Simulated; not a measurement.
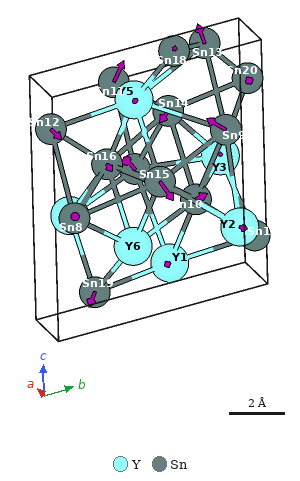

This is a relaxation of solid Y₃Sn₇ (a generated structure, set up in P1) (coarse preliminary run). The starting structure is drawn; purple arrows show the displacements (the part carried along by the change of the cell is left out), 10 times their true length.

The picture is a ball-and-stick view of the cell of the calculation, seen from a free direction.

Case: elements placed on the hcp lattice with unlike neighbours, relaxed further on a centred mesh.

The calculation used DFT PBE, scalar-relativistic, plane waves, PAW. (plane-wave cutoff 420 eV; k-point mesh 3 × 3 × 3; occupations gaussian; smearing width 0.1 eV; no spin polarisation; cell and atoms relaxed; force threshold 0.04 eV/Å; at most 25 steps)

### Atoms of which element are displaced furthest, and by how much?

Tin: up to 0.10 Å, against 0.04 Å for yttrium.

### Describe the change and its energy.

The largest move relative to the cell is that of a Sn atom, 0.10 Å along [2 2 −3]. Largest moves by element: Sn 0.10 Å, Y 0.04 Å. The volume changes by −0.1 %, with a 8.066 → 8.050 Å (−0.2 %), b 8.066 → 8.049 Å (−0.2 %), c 9.071 → 9.108 Å (+0.4 %), α 74.9° → 74.7°. Near-neighbour distances that change, for instance: Sn–Sn 3.507 → 3.378 Å, Sn–Sn 3.553 → 3.673 Å, Sn–Y 3.542 → 3.444 Å, Sn–Y 3.430 → 3.526 Å. Among the angles between lasting bonds that change: Y–Sn–Y 148.4° → 145.6°, Y–Sn–Y 152.2° → 149.6°, Y–Sn–Y 76.7° → 74.6°. Within 0.06 Å the space group is Cm at the start and Cm at the end; at a tighter tolerance small leftover displacements or strains of the cell lower it. The energy falls by 4.3 meV per atom in 3 accepted moves (5 points after the start). The largest force component goes from 0.25 to 0.012 eV/Å. Pressure: 0.07 GPa at the start and 0.00 GPa at the end. The line search rejected the trial step at point 3 of the run. The SCF was repeated once at an unchanged geometry on a basis and grid sized afresh for the cell, which shifted the energy by less than 0.05 meV per atom at most. Cost: 2.2 min on 4 threads of Intel(R) Xeon(R) 6975P-C (Granite Rapids), with other jobs on the host, peak memory 2.4 GiB.
